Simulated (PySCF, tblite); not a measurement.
# C₃H₁₂GeOSi₂: geometry, infrared bands and NMR shifts

What infrared bands and NMR shifts should C₃H₁₂GeOSi₂ (`CC(=O)[Si@@H](C)[GeH2][SiH3]`) show?

Computed with tblite 0.8.0 and PySCF 2.14.0, with density-fitted response routines of our own, on a single molecule in the gas phase. Atoms are numbered from 0 throughout.

## 1. Starting geometry

19 atoms, charge 0, multiplicity 1; geometry from: force field or distance geometry start.

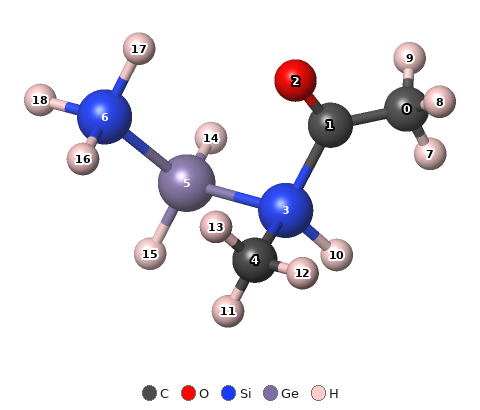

The starting geometry (carbon dark grey, oxygen red, silicon blue, germanium purple, hydrogen pink), atoms numbered; sticks join atoms by distance.

## 2. Relaxing the molecule with GFN2-xTB

Job settings and geometry (Å):

```
{"job": {"kind": "relax", "xc": "GFN2-xTB", "basis": "xTB"}, "charge": 0, "multiplicity": 1}
C     -2.862100    -0.754100     0.236500
C     -1.531500    -0.102000     0.358300
O     -1.164700     0.340200     1.449400
Si    -0.387400     0.028100    -1.089300
C      0.003700     1.813700    -1.401100
Ge     1.568100    -1.110900    -0.614200
Si     2.594000    -0.103700     1.200500
H     -3.037900    -1.104500    -0.794800
H     -3.656600    -0.020300     0.498900
H     -2.939900    -1.618400     0.933100
H     -1.017500    -0.570000    -2.274400
H      0.692200     1.886800    -2.271200
H     -0.938100     2.364100    -1.624900
H      0.489500     2.257400    -0.514600
H      1.248100    -2.580600    -0.276400
H      2.513300    -1.037100    -1.827200
H      2.863200     1.307400     0.892800
H      1.698100    -0.191800     2.368900
H      3.855800    -0.795000     1.507700
```

Command:

```bash
> OMP_NUM_THREADS=1 python probes_run.py task.json out
```

The driver reads the jobs from task.json and runs them one after another.

Standard output:

```text
step      E/eV     max force
  0    -597.37352    2.185
  1    -597.47905    1.828
  2    -597.52873    0.539
  3    -597.55010    0.430
  4    -597.60808    0.420
  5    -597.61944    0.343
  6    -597.63861    0.310
  7    -597.64899    0.414
  8    -597.66094    0.384
  9    -597.66762    0.202
 10    -597.67193    0.132
 11    -597.67491    0.175
 12    -597.67849    0.256
 13    -597.68182    0.224
 14    -597.68449    0.122
 15    -597.68650    0.122
 16    -597.68824    0.116
 17    -597.68988    0.128
 18    -597.69152    0.099
 19    -597.69305    0.118
 20    -597.69460    0.128
 21    -597.69646    0.138
 22    -597.69856    0.146
 23    -597.70056    0.140
 24    -597.70241    0.116
 25    -597.70429    0.133
 26    -597.70637    0.145
 27    -597.70849    0.117
 28    -597.71008    0.082
 29    -597.71117    0.066
 30    -597.71229    0.083
 31    -597.71382    0.096
 32    -597.71576    0.122
 33    -597.71794    0.141
 34    -597.72002    0.127
 35    -597.72168    0.090
 36    -597.72281    0.066
 37    -597.72356    0.059
 38    -597.72430    0.070
 39    -597.72549    0.089
 40    -597.72749    0.126
 41    -597.73023    0.134
 42    -597.73289    0.165
 43    -597.73469    0.238
 44    -597.73697    0.208
 45    -597.73961    0.161
 46    -597.74455    0.123
 47    -597.74757    0.116
 48    -597.75073    0.141
 49    -597.75354    0.136
 50    -597.75654    0.385
 51    -597.76128    0.329
 52    -597.76585    0.146
 53    -597.77065    0.085
 54    -597.77172    0.081
 55    -597.77375    0.107
 56    -597.77500    0.077
 57    -597.77653    0.105
 58    -597.77770    0.124
 59    -597.77894    0.155
 60    -597.78034    0.191
 61    -597.78185    0.176
 62    -597.78344    0.135
 63    -597.78491    0.094
 64    -597.78638    0.107
 65    -597.78821    0.130
 66    -597.79089    0.129
 67    -597.79468    0.152
 68    -597.79887    0.163
 69    -597.80049    0.350
 70    -597.80437    0.210
 71    -597.80629    0.154
 72    -597.80918    0.087
 73    -597.81129    0.099
 74    -597.81338    0.111
 75    -597.81488    0.107
 76    -597.81632    0.088
 77    -597.81775    0.088
 78    -597.81899    0.110
 79    -597.81996    0.107
 80    -597.82082    0.102
 81    -597.82177    0.068
 82    -597.82330    0.090
 83    -597.82424    0.079
 84    -597.82511    0.050
 85    -597.82552    0.039
 86    -597.82592    0.044
 87    -597.82641    0.059
 88    -597.82705    0.067
 89    -597.82763    0.061
 90    -597.82803    0.059
 91    -597.82830    0.070
 92    -597.82857    0.082
 93    -597.82888    0.065
 94    -597.82916    0.051
 95    -597.82934    0.027
 96    -597.82945    0.022
 97    -597.82955    0.023
 98    -597.82969    0.034
 99    -597.82986    0.047
100    -597.83008    0.061
101    -597.83032    0.064
102    -597.83054    0.048
103    -597.83069    0.032
104    -597.83080    0.023
105    -597.83087    0.023
106    -597.83094    0.018
107    -597.83102    0.019
108    -597.83112    0.023
109    -597.83123    0.025
110    -597.83132    0.026
111    -597.83140    0.021
112    -597.83148    0.022
113    -597.83160    0.028
114    -597.83178    0.031
115    -597.83201    0.036
116    -597.83224    0.029
117    -597.83244    0.032
118    -597.83261    0.030
119    -597.83278    0.032
120    -597.83293    0.033
121    -597.83302    0.028
122    -597.83308    0.018
123    -597.83315    0.018
124    -597.83323    0.018
125    -597.83332    0.017
126    -597.83338    0.016
127    -597.83343    0.014
128    -597.83347    0.014
129    -597.83351    0.015
130    -597.83354    0.013
131    -597.83357    0.014
132    -597.83361    0.016
133    -597.83366    0.017
134    -597.83369    0.016
135    -597.83371    0.012
136    -597.83373    0.011
137    -597.83375    0.011
138    -597.83377    0.015
139    -597.83382    0.016
140    -597.83387    0.019
141    -597.83392    0.016
142    -597.83398    0.015
143    -597.83404    0.016
144    -597.83410    0.018
145    -597.83416    0.020
146    -597.83420    0.017
147    -597.83422    0.014
148    -597.83424    0.015
149    -597.83427    0.022
150    -597.83430    0.025
151    -597.83434    0.021
152    -597.83437    0.014
153    -597.83438    0.012
154    -597.83439    0.012
155    -597.83440    0.010
156    -597.83442    0.011
157    -597.83443    0.010
```

Relaxation path: (not every step is listed)

| step | energy from step 0 (eV) | largest force (eV/Å) |
| --- | --- | --- |
| 0 | 0.0000 | 2.1845 |
| 1 | -0.1055 | 1.8284 |
| 2 | -0.1552 | 0.5391 |
| 3 | -0.1766 | 0.4295 |
| 4 | -0.2346 | 0.4196 |
| 5 | -0.2459 | 0.3432 |
| 6 | -0.2651 | 0.3097 |
| 7 | -0.2755 | 0.4142 |
| 8 | -0.2874 | 0.3837 |
| 22 | -0.3250 | 0.1455 |
| 36 | -0.3493 | 0.0656 |
| 50 | -0.3830 | 0.3855 |
| 64 | -0.4129 | 0.1071 |
| 78 | -0.4455 | 0.1102 |
| 92 | -0.4551 | 0.0818 |
| 106 | -0.4574 | 0.0178 |
| 120 | -0.4594 | 0.0334 |
| 134 | -0.4602 | 0.0163 |
| 148 | -0.4607 | 0.0148 |
| 152 | -0.4609 | 0.0141 |
| 153 | -0.4609 | 0.0116 |
| 154 | -0.4609 | 0.0124 |
| 155 | -0.4609 | 0.0104 |
| 156 | -0.4609 | 0.0108 |
| 157 | -0.4609 | 0.0100 |

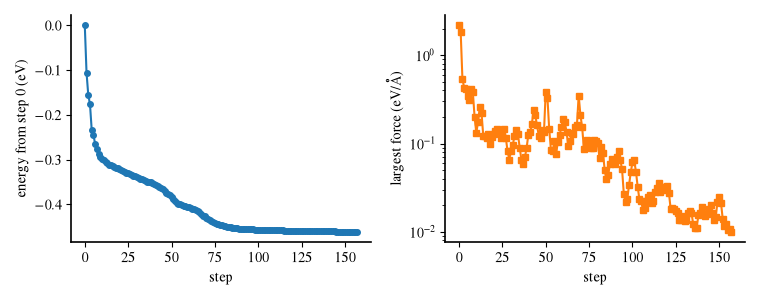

Energy and force, step by step.

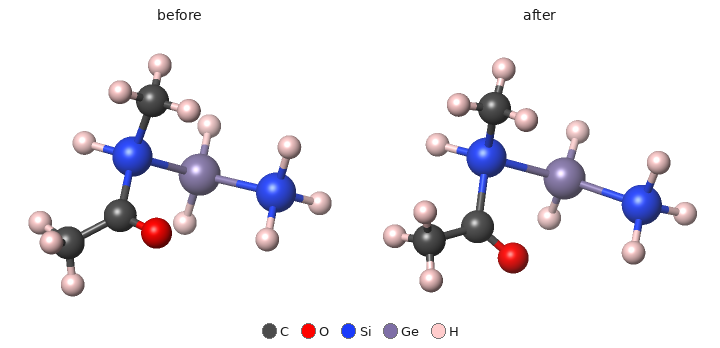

Before and after, at one scale.

Close pairs (by a distance rule), those that changed most:

| bond | before (Å) | after (Å) | change (Å) |
| --- | --- | --- | --- |
| C1–Si3 | 1.850 | 1.929 | +0.079 |
| Si3–C4 | 1.854 | 1.905 | +0.051 |
| Si3–Ge5 | 2.312 | 2.350 | +0.038 |
| Ge5–H14 | 1.542 | 1.513 | -0.029 |
| Ge5–Si6 | 2.315 | 2.343 | +0.028 |
| C4–H12 | 1.114 | 1.086 | -0.027 |
| C4–H11 | 1.112 | 1.086 | -0.026 |
| C0–H8 | 1.113 | 1.088 | -0.025 |

The end geometry stands in the next job.

## 3. Infrared spectrum with GFN2-xTB

Job settings and geometry (Å):

```
{"job": {"kind": "ir", "xc": "GFN2-xTB", "basis": "xTB"}, "charge": 0, "multiplicity": 1}
C     -2.851225    -0.392198     0.260770
C     -1.366092    -0.586988     0.225332
O     -0.745187    -1.044392     1.163600
Si    -0.327743    -0.115544    -1.330029
C     -0.390570     1.779994    -1.511023
Ge     1.701367    -0.978694    -0.516807
Si     2.714286    -0.158100     1.430144
H     -3.297646    -0.988279    -0.532598
H     -3.074322     0.652361     0.053774
H     -3.273687    -0.680134     1.221421
H     -0.991103    -0.709824    -2.505515
H      0.266243     2.105373    -2.312619
H     -1.390854     2.135072    -1.741504
H     -0.064371     2.270940    -0.597201
H      1.518598    -2.478251    -0.441480
H      2.716756    -0.932875    -1.655486
H      3.009127     1.270591     1.258961
H      1.849229    -0.305375     2.594576
H      3.987392    -0.834428     1.693593
```

Standard output:

```text
mode    cm-1     km/mol
  1     -12.3      0.14
  2      33.4      1.19
  3      45.9      1.31
  4      67.4      2.54
  5      94.9      3.62
  6     113.4      0.54
  7     115.5      1.49
  8     131.7      3.36
  9     142.9      3.70
 10     239.8      5.39
 11     287.8     31.61
 12     338.3      0.69
 13     389.5      5.02
 14     417.4      0.24
 15     427.3     22.62
 16     450.9     21.58
 17     460.6     11.82
 18     566.1    473.07
 19     595.4     55.17
 20     612.4    114.53
 21     631.3    243.23
 22     637.3     44.64
 23     740.0     50.55
 24     778.7    373.66
 25     792.0    148.84
 26     797.9    242.85
 27     809.8    127.42
 28     820.8     73.85
 29     903.1    209.31
 30     947.5      1.96
 31     972.6      3.26
 32    1149.8     68.87
 33    1358.9     26.25
 34    1360.8     11.72
 35    1449.8     11.07
 36    1452.5     14.48
 37    1479.6      0.63
 38    1485.2      0.56
 39    1707.9    177.25
 40    1810.9    468.87
 41    1912.3    498.68
 42    2140.3    352.63
 43    2204.1    309.62
 44    2230.8    306.47
 45    2301.5    259.68
 46    3020.0      6.85
 47    3021.4     23.25
 48    3024.7      3.32
 49    3031.2     26.91
 50    3033.2     21.05
 51    3036.3     16.36
```

The strongest bands and the atoms that carry them (share of the mass-weighted mode):

| cm⁻¹ | km/mol | atoms |
| --- | --- | --- |
| 566 | 473.1 | H10 71 % |
| 779 | 373.7 | H17 36 %, H18 33 %, H16 15 % |
| 1811 | 468.9 | H15 88 %, H14 11 % |
| 1912 | 498.7 | H14 88 %, H15 10 % |
| 2140 | 352.6 | H10 97 % |
| 2204 | 309.6 | H16 97 % |
| 2231 | 306.5 | H18 97 % |
| 2302 | 259.7 | H17 97 % |

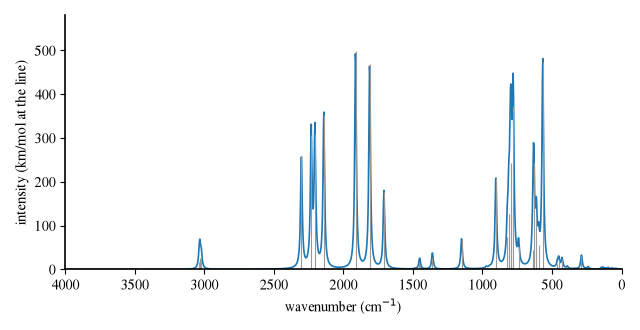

The infrared spectrum from these modes, unscaled. Lines are broadened to a width of 14 cm⁻¹ (Lorentzian).

## 4. Shielding tensors: PBE0/pcSseg-1

Settings changed since step 3:

```diff
@@ -1,2 +1,2 @@
-{"job": {"kind": "ir", "xc": "GFN2-xTB", "basis": "xTB"}, "charge": 0, "multiplicity": 1}
+{"job": {"kind": "nmr", "xc": "PBE0", "basis": "pcSseg-1"}, "charge": 0, "multiplicity": 1}
 C     -2.851225    -0.392198     0.260770
```

With the program's defaults for keys left out, this is: GIAO PBE0/pcSseg-1 NMR shielding, non-relativistic, gas phase.

Standard output:

```text
coarse grid: 70624 points
cycle   1  E = -2851.5931933584  dE = -2.182e-01  |g| = 1.126e+00  |ddm| = 3.985e+00
cycle   2  E = -2851.1782913473  dE =  4.149e-01  |g| = 1.792e+00  |ddm| = 2.368e+00
cycle   3  E = -2851.7174958650  dE = -5.392e-01  |g| = 4.427e-01  |ddm| = 2.049e+00
cycle   4  E = -2851.7518686274  dE = -3.437e-02  |g| = 8.167e-02  |ddm| = 3.425e-01
cycle   5  E = -2851.7528060969  dE = -9.375e-04  |g| = 1.633e-02  |ddm| = 8.655e-02
cycle   6  E = -2851.7528679484  dE = -6.185e-05  |g| = 4.439e-03  |ddm| = 2.618e-02
cycle   7  E = -2851.7528730700  dE = -5.122e-06  |g| = 1.313e-03  |ddm| = 6.531e-03
final grid: 146192 points
cycle   8  E = -2851.7529180941  dE =  6.822e-07  |g| = 2.354e-03  |ddm| = 4.012e-03
cycle   9  E = -2851.7529146438  dE =  3.450e-06  |g| = 4.876e-03  |ddm| = 5.031e-03
cycle  10  E = -2851.7529192200  dE = -4.576e-06  |g| = 3.533e-04  |ddm| = 3.475e-03
cycle  11  E = -2851.7529192507  dE = -3.069e-08  |g| = 2.873e-05  |ddm| = 3.623e-04
cycle  12  E = -2851.7529192509  dE = -1.328e-10  |g| = 6.945e-06  |ddm| = 3.518e-05
converged SCF energy = -2851.7529192509

GIAO shielding tensors (ppm)
atom      isotropic    diamagn.    paramagn.     s11        s22        s33       span
  0 C      148.645     253.058    -104.413    116.446    138.180    191.310     74.863
  1 C      -64.738     257.438    -322.176   -190.521   -108.853    105.159    295.680
  2 O     -508.251     405.320    -913.571  -1338.320   -491.803    305.370   1643.691
  3 Si     369.232     883.728    -514.496    298.332    364.541    444.825    146.493
  4 C      191.036     254.375     -63.338    186.725    189.862    196.521      9.796
  5 Ge    1741.922    2760.403   -1018.481   1720.748   1746.263   1758.754     38.007
  6 Si     451.734     880.536    -428.802    425.690    455.839    473.672     47.982
  7 H       29.163      29.196      -0.033     26.235     29.093     32.160      5.925
  8 H       29.041      30.858      -1.818     25.849     30.324     30.950      5.101
  9 H       29.436      29.090       0.345     26.218     27.361     34.728      8.510
 10 H       26.643      30.690      -4.047     23.485     25.205     31.239      7.754
 11 H       31.241      30.134       1.107     26.449     28.934     38.342     11.893
 12 H       31.116      30.608       0.508     26.097     28.198     39.054     12.956
 13 H       31.407      33.537      -2.130     26.578     30.273     37.372     10.794
 14 H       28.647      31.336      -2.690     22.124     22.937     40.880     18.756
 15 H       28.896      30.715      -1.819     22.207     23.321     41.159     18.951
 16 H       28.086      29.177      -1.091     24.029     26.458     33.771      9.742
 17 H       27.764      29.229      -1.465     23.604     25.905     33.781     10.177
 18 H       27.891      28.422      -0.530     23.982     25.290     34.402     10.420
```

Run time: 56 s. Hardware: 1 thread of Arm Neoverse V1, shared host; peak memory 0.98 GiB.

The references, computed at this level on geometries of the same kind, shield at (ppm): 1H TMS 31.72, 13C TMS 186.9, 29Si TMS 349.2, 17O H2O 336.1, 73Ge GeMe4 1331. Their shielding less the atom's gives the shift. The references are single molecules in the gas phase, so shifts against H2O, NH3, PH3, H3PO4 or CFCl3 are not on the usual liquid scales and can be off by tens of ppm. Atoms listed in one row are averaged.

| atoms | environment | σ (ppm) | δ (ppm) |
| --- | --- | --- | --- |
| C1 | carbonyl carbon | -64.7 | 251.7 |
| C0 | methyl carbon α to a carbonyl | 148.6 | 38.3 |
| C4 | methyl carbon bonded to Si | 191.0 | -4.1 |
| H10 | hydrogen on a silicon bonded to 2 C, Ge | 26.64 | 5.07 |
| H16, H17, H18 | hydrogen on a silicon bonded to Ge | 27.91 | 3.80 |
| H14 | hydrogen on a germanium bonded to 2 Si | 28.65 | 3.07 |
| H15 | hydrogen on a germanium bonded to 2 Si | 28.90 | 2.82 |
| H7, H8, H9 | hydrogen on a methyl carbon α to a carbonyl | 29.21 | 2.50 |
| H11, H12, H13 | hydrogen on a methyl carbon bonded to Si | 31.25 | 0.46 |
| O2 | carbonyl oxygen | -508.3 | 844.3 |
| Si3 | silicon bonded to 2 C, Ge, H | 369.2 | -20.1 |
| Si6 | silicon bonded to Ge, 3 H | 451.7 | -102.6 |
| Ge5 | germanium bonded to 2 Si, 2 H | 1742 | -411 |

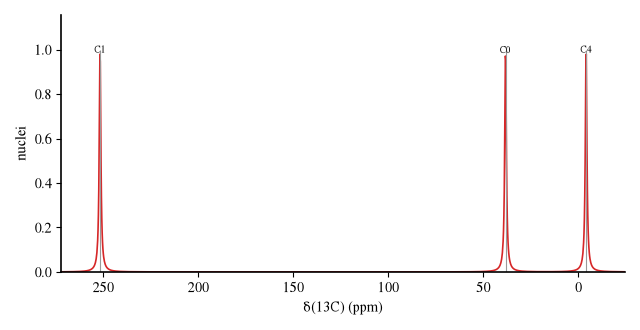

13C lines at the computed shifts, without couplings. Lines are broadened to a width of 1 ppm (Lorentzian).

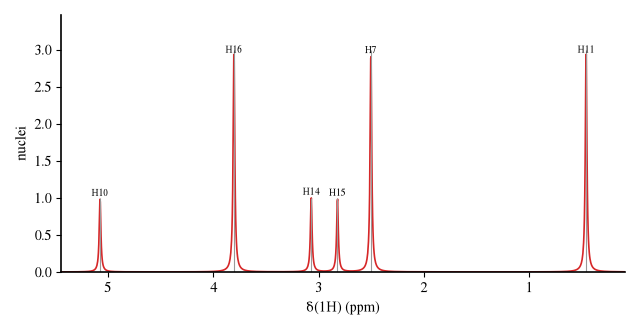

1H lines at the computed shifts, without couplings. Lines are broadened to a width of 0.02 ppm (Lorentzian).

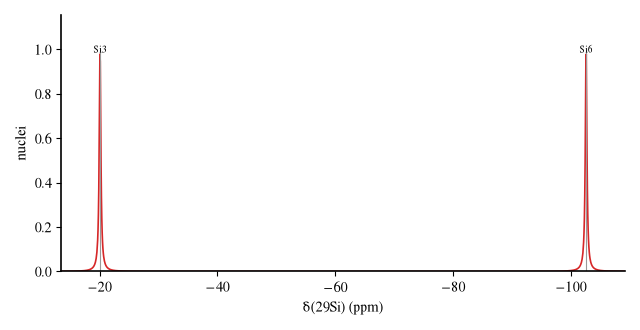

29Si lines at the computed shifts, without couplings. Lines are broadened to a width of 0.33 ppm (Lorentzian).

Charges from the same density, by scheme (e):

| atoms | Mulliken | IAO | Hirshfeld | ESP fit |
| --- | --- | --- | --- | --- |
| C0 | -0.24 | -0.47 | -0.13 | -0.52 |
| C1 | -0.06 | 0.16 | 0.08 | 0.47 |
| O2 | -0.36 | -0.40 | -0.20 | -0.45 |
| Si3 | 0.65 | 0.58 | 0.27 | 0.37 |
| C4 | -0.62 | -0.70 | -0.21 | -0.48 |
| Ge5 | -0.44 | 0.05 | 0.12 | -0.03 |
| Si6 | 0.41 | 0.34 | 0.22 | 0.34 |

ESP fit charges:

C0 -0.52; C1 0.47; O2 -0.45; Si3 0.37; C4 -0.48; Ge5 -0.03; Si6 0.34; H7 0.14; H8 0.15; H9 0.15; H10 -0.12; H11 0.13; H12 0.12; H13 0.12; H14 -0.05; H15 -0.08; H16 -0.11; H17 -0.08; H18 -0.09

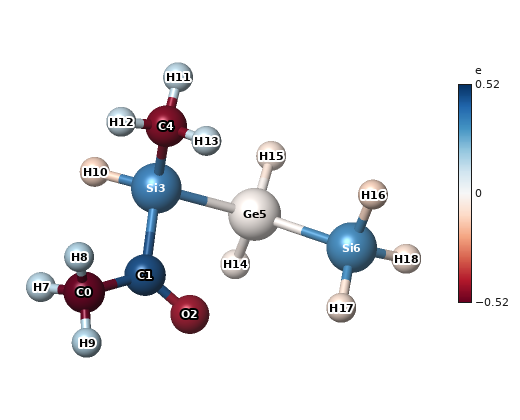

ESP fit charges, as colours on the atoms.

Mayer bond orders: C0–C1 1.00, C1–O2 1.91, C1–Si3 0.79, Si3–C4 0.97, Si3–Ge5 0.90, Ge5–Si6 0.89.

## 5. Summary of results

| quantity | value |
| --- | --- |
| strongest single infrared mode (GFN2-xTB) | 1912 cm⁻¹, 499 km/mol |
| zero-point energy (GFN2-xTB) | 80.9 kcal/mol |
| 13C shifts against TMS (PBE0/pcSseg-1) | 251.7, 38.3, -4.1 ppm |
| 1H shifts against TMS (PBE0/pcSseg-1, means over atoms taken as alike) | 5.07, 3.80, 3.07, 2.82, 2.50, 0.46 ppm |
| 17O shifts against H2O (PBE0/pcSseg-1) | 844.3 ppm |
| 29Si shifts against TMS (PBE0/pcSseg-1) | -20.1, -102.6 ppm |
| 73Ge shifts against GeMe4 (PBE0/pcSseg-1) | -411 ppm |

Relaxing lowered the energy by 0.461 eV in 157 steps; the close pair that moved most is C1–Si3, from 1.850 to 1.929 Å. The lowest mode is slightly imaginary (12i cm⁻¹), a soft motion within the noise of the Hessian, so the minimum is not strictly shown. The strongest single mode, at 1912 cm⁻¹, moves mainly H14. Unscaled tight-binding wavenumbers are off by several per cent, some by more. Its intensities can rank the bands wrongly. At PBE0/pcSseg-1: The widest tensor belongs to O2: span 1644 ppm, with a paramagnetic part of -914 ppm. Spin-orbit coupling is left out, which matters for shieldings and couplings at and beside the heavy atoms.
